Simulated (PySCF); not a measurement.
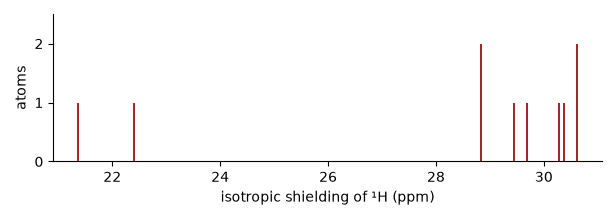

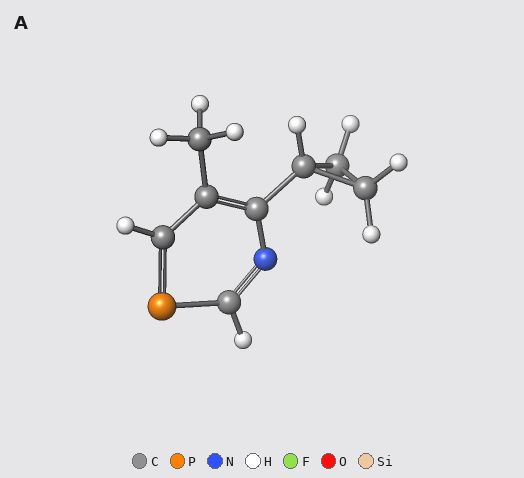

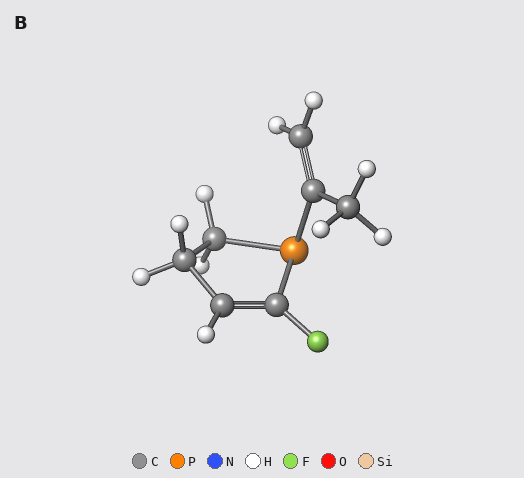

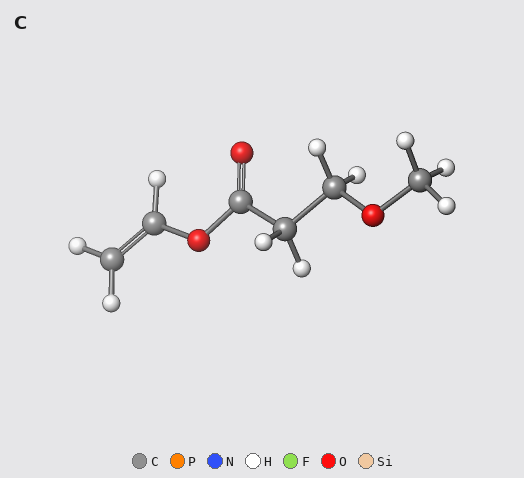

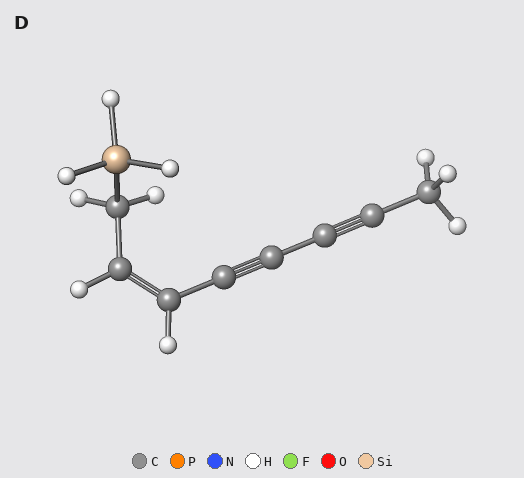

The sticks are computed shieldings of one of the molecules, for one fixed geometry (GFN2-xTB) with near-equal lines merged to their mean. Low shielding means a high chemical shift. Method: GIAO PBE0/pcSseg-1 NMR shielding, non-relativistic, gas phase (PySCF 2.14.0).

**Which molecule gives this pattern?**

A, `Cc1cpcnc1C1CC1`. Its 10 H atoms give lines at 21.37, 22.40, 28.83 (2 atoms), 29.44, 29.69, 30.28, 30.37, 30.61 (2 atoms) ppm.

The geometry is semi-empirical. Around P, Si such bond lengths and angles can be off by a tenth of an ångström or more and by several degrees, and values that hang on the shape move with them.

Timing: 4 timed runs behind this (PBE0/pcSseg-1 NMR shielding; inputs of 19 to 20 atoms) took 31 to 44 s of wall time each, on one thread of Arm Neoverse V1 or Arm Neoverse V2 (where recorded). Some hosts were shared with other jobs.
